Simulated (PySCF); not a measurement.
```xyz
18

C    -3.3142    0.1354    0.1954
C    -2.2289    0.4104   -0.5027
C    -1.0156   -0.4599   -0.5620
C     0.2210    0.2677   -0.0225
C     1.4694   -0.6071   -0.0844
Si    3.0204    0.2627    0.5884
H    -4.1652    0.7947    0.2161
H    -3.3996   -0.7690    0.7757
H    -2.1679    1.3270   -1.0760
H    -0.8291   -0.7469   -1.6018
H    -1.1838   -1.3711    0.0161
H     0.3825    1.1785   -0.6042
H     0.0324    0.5668    1.0115
H     1.6358   -0.9139   -1.1198
H     1.2863   -1.5247    0.4795
H     3.2794    1.4709   -0.1978
H     4.1651   -0.6444    0.4874
H     2.8033    0.6291    1.9895
```

Geometry: GFN2-xTB.

Theory: PySCF 2.14.0, CAM-B3LYP/def2-SVPD, SCF density, gas phase.

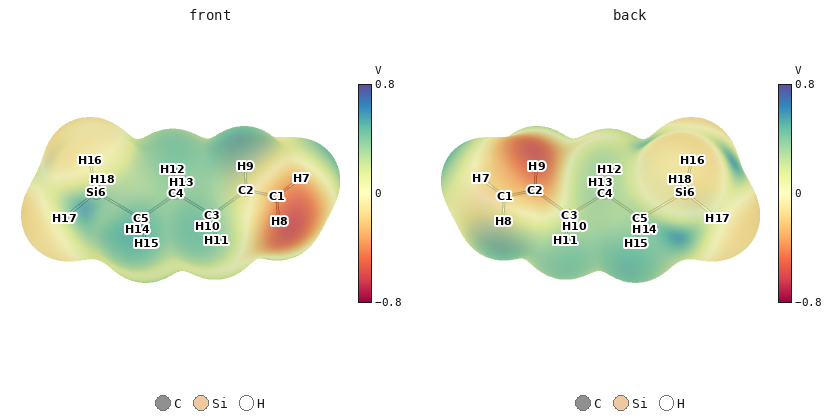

C₅H₁₂Si (SMILES C=CCCC[SiH3]). The electrostatic potential painted on the density surface at 0.001 e/bohr³, seen from the front and from behind; the colour scale runs from red (negative) to blue (positive).

**Where is the surface potential most negative and most positive?**

The most negative region (about −0.6 V, or −14 kcal/mol for a unit charge) lies over the π face of C1 and C2, the most positive (about +0.5 V, or +12 kcal/mol for a unit charge) over Si6, H9, H14 and H15.

Timing: the TDDFT CAM-B3LYP/def2-SVPD run behind this (18 atoms in its input) took 95 s of wall time on one thread of Arm Neoverse N1, with a peak memory of 1 GiB. The host was shared, so the time is rough.
